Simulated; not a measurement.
# Calculations on C2H9AlFN

## 1. Relaxation

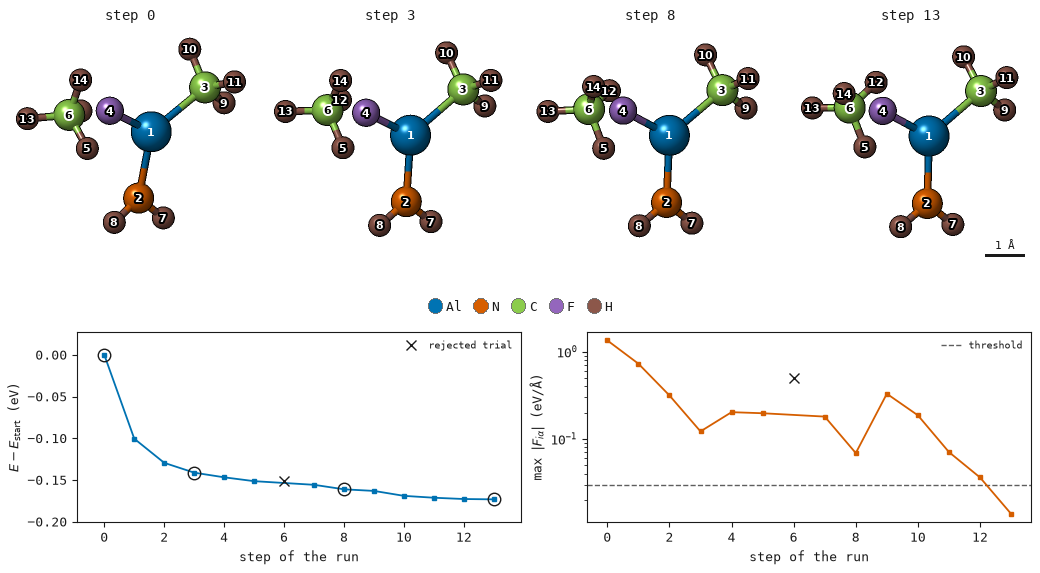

Frames of a relaxation of C₂H₉AlFN, marked on the history of the run. Style: ball-and-stick. Shown at a tilt.

The run was meant to prepare an end point of a later path (reaction) calculation, from a guessed geometry; whether the relaxed structure still is that end point isn't judged here.

All numbers below come from RKS CAM-B3LYP-D4/cc-pVDZ. Settings: no spin polarisation; force threshold 0.03 eV/Å; at most 50 steps.

Q: What happens along the run?

A: The largest move after the best rigid fit is that of H12, 1.03 Å. By element the largest moves are H 1.03 Å, N 0.39 Å, F 0.36 Å, C 0.25 Å, Al 0.17 Å. Near-neighbour distances that change, for instance: Al1–N2 1.863 → 1.774 Å, H5–C6 1.088 → 1.101 Å, Al1–F4 1.689 → 1.697 Å. Over 12 accepted moves (13 points after the start) the energy falls by 0.173 eV. Largest force component: 1.3 eV/Å at the start, 0.014 eV/Å at the end. The line search rejected the trial step at point 6 of the run, counted from 0. From step 0 to 3: N and H atoms move most (0.30 Å), energy −0.141 eV. From step 3 to 8: H12 moves most (0.43 Å), energy −0.020 eV. From step 8 to 13: H12 moves most (0.42 Å), energy −0.012 eV.

Limits of the set-up: the start holds two separate molecules, 2.3 Å apart at their closest, whose relative position is a soft coordinate.

## 2. Relaxation

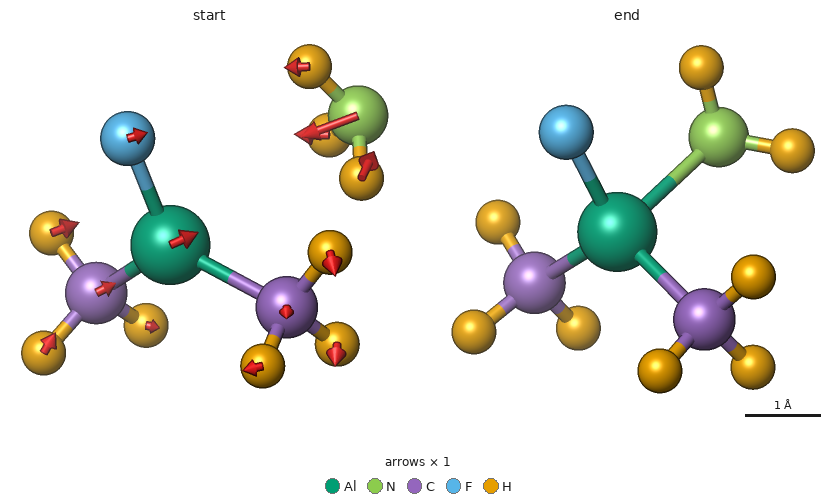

The structure of C$_{2}$H$_{9}$AlFN before (left) and after (right) a relaxation, at one scale. The red arrows give the displacements, at their true length.

A ball-and-stick model, seen from a free direction.

The run was meant to prepare an end point of a later path (reaction) calculation, from a guessed geometry; whether the relaxed structure still is that end point isn't judged here.

Level of theory: RKS CAM-B3LYP-D4/cc-pVDZ.

Input
```yaml
crystal:
  periodic: [false, false, false]
  atoms:
    - { symbol: Al, position_ang: [-0.770151, -0.133278, 0.46411] }
    - { symbol: "N", position_ang: [1.112683, 1.680027, -1.396081] }
    - { symbol: C, position_ang: [-1.249416, -1.742959, -0.512084] }
    - { symbol: F, position_ang: [-1.889598, 1.144543, 0.431495] }
    - { symbol: H, position_ang: [1.357376, 1.306837, -0.477449] }
    - { symbol: C, position_ang: [0.831418, 0.185749, 1.553455] }
    - { symbol: H, position_ang: [0.973692, 0.89892, -2.037556] }
    - { symbol: H, position_ang: [0.224583, 2.174991, -1.302812] }
    - { symbol: H, position_ang: [-0.373975, -2.207846, -0.995313] }
    - { symbol: H, position_ang: [-1.670476, -2.498931, 0.174666] }
    - { symbol: H, position_ang: [-2.009149, -1.543873, -1.283713] }
    - { symbol: H, position_ang: [1.728294, -0.304102, 1.13904] }
    - { symbol: H, position_ang: [1.034964, 1.261645, 1.670769] }
    - { symbol: H, position_ang: [0.699754, -0.221623, 2.571573] }
basis:
  gaussian: { orbitals: cc-pVDZ }
hamiltonian:
  xc: cam_b3lyp
  dispersion: d4
relax:
  f_tol: 0.03
  max_steps: 50
output:
  orbitals: {}
```

Command:
```bash
dft run input.yaml --threads 4 --pin off --max-ram 5120MiB --backend cpu --events-out ev --progress --plain --runs-dir out
```

### Describe what moved and what it gained.

The energy falls by 27.1 kcal/mol in 10 accepted moves (11 points after the start). The largest force component goes from 0.34 to 0.024 eV/Å. The line search rejected the trial step at point 8 of the run, counted from 0. N2 moves most after the best rigid fit: 0.82 Å. By element the largest moves are N 0.82 Å, H 0.56 Å, Al 0.43 Å, C 0.30 Å, F 0.29 Å. Among the contacts that change: Al1–N2 3.208 → 2.088 Å, Al1–C3 1.943 → 1.966 Å, Al1–F4 1.699 → 1.723 Å. New bonds form, among them: Al1–N2 (3.21 → 2.09 Å). Among the angles between lasting bonds that change: C3–Al1–C6 127.9° → 122.5°, C3–Al1–F4 116.8° → 114.8°. Cost: 50 s on 4 threads of Arm Neoverse N1 (shared host), peak memory 0.34 GiB.

## 3. Path

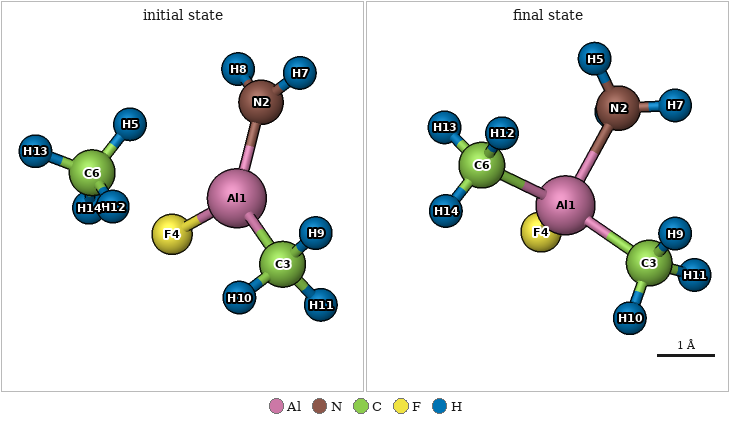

The two relaxed end points of a path for C$_{2}$H$_{9}$AlFN, made up at the start of CH$_{5}$AlFN and CH₄. Style: ball-and-stick. Shown at a tilt.

Theory: RKS CAM-B3LYP-D4/cc-pVDZ.

Set-up: 5 movable images; climbing image; force threshold 0.05 eV/Å; iteration limit 60.

Start:
```xyz
14

Al   -0.8793    0.3163   -0.6015
N     0.0254    1.3061   -1.7623
C    -1.0028   -1.6176   -0.6280
F    -1.7763    1.1835    0.5484
H     1.5487    0.6583    0.7275
C     1.2205    0.3145    1.7203
H     0.5850    0.9441   -2.5268
H     0.0494    2.3205   -1.7584
H    -0.2508   -2.0783   -1.2869
H    -0.8762   -2.0345    0.3834
H    -1.9974   -1.9334   -0.9842
H     1.2843   -0.7807    1.7753
H     1.8803    0.7577    2.4785
H     0.1891    0.6436    1.9148
```

End:
```xyz
14

Al   -0.4644    0.1248    0.2846
N     0.5320    1.1263   -1.2523
C    -1.0472   -1.5452   -0.5744
F    -1.6650    1.3583    0.3544
H     1.4744    1.4415   -1.0152
C     0.8360    0.1565    1.7589
H     0.5825    0.6132   -2.1340
H    -0.0444    1.9583   -1.4080
H    -0.1939   -2.1705   -0.8945
H    -1.6431   -2.1661    0.1171
H    -1.6795   -1.3670   -1.4617
H     1.7449   -0.4282    1.5281
H     1.1570    1.1803    2.0189
H     0.4108   -0.2824    2.6781
```

Q: Predict the minimum-energy path and its barrier.

A: The energy climbs by 29.7 kcal/mol to image 3 and then falls by 35.6 kcal/mol, so the end point sits at −5.9 kcal/mol. Breaking: H5–C6 (1.10 → 1.41 at the top → 3.12 Å). Forming: Al1–C6 (3.13 → 2.18 at the top → 1.97 Å), N2–H5 (2.99 → 1.35 at the top → 1.02 Å). The band converged in 13 iterations. The largest component of the band force went from 7.5 to 0.023 eV/Å. The climbing image converged on the top of the path. Its vibrational analysis gives one imaginary mode (1482i cm⁻¹), as a transition state must have.

Energies of the converged images:

```json
{"image": "0", "path (Å)": "0.00", "E (kcal/mol)": "0.0"}
{"image": "1", "path (Å)": "0.93", "E (kcal/mol)": "0.5"}
{"image": "2", "path (Å)": "1.86", "E (kcal/mol)": "3.8"}
{"image": "3", "path (Å)": "2.79", "E (kcal/mol)": "29.7"}
{"image": "4", "path (Å)": "3.49", "E (kcal/mol)": "4.3"}
{"image": "5", "path (Å)": "4.20", "E (kcal/mol)": "-4.6"}
{"image": "6", "path (Å)": "4.90", "E (kcal/mol)": "-5.9"}
```

The geometry at the top of the path:

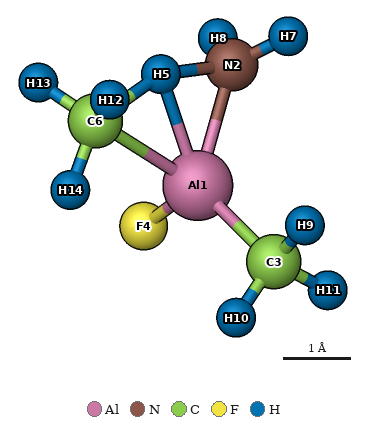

Limits of the set-up: the start holds two separate molecules, 2.5 Å apart at their closest, whose relative position is a soft coordinate.
